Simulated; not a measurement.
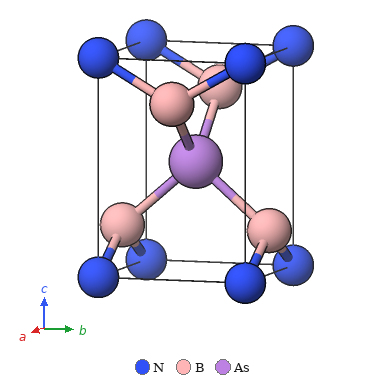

This ball-and-stick model is shown slightly off an axis. The frame is the conventional unit cell; atoms at its boundary are shown with their periodic copies.

B2AsN, space group P-4m2 (No. 115), a = 2.99 Å, b = 2.99 Å, c = 4.27 Å, α = 90.00°, β = 90.00°, γ = 90.00°.

Theory: difference of finished runs, DFT, HSE06, plane waves, PAW. Numerical settings: a 420 eV plane-wave basis.

> Metal or not?

A semiconductor at this level, with a gap of 0.76 eV.

Starting structure: a structure type filled with these elements by a generator (whether the compound takes this form wasn't checked). Earlier steps of the study may have refined or changed the cell and positions. A calculation with the program used it as input.
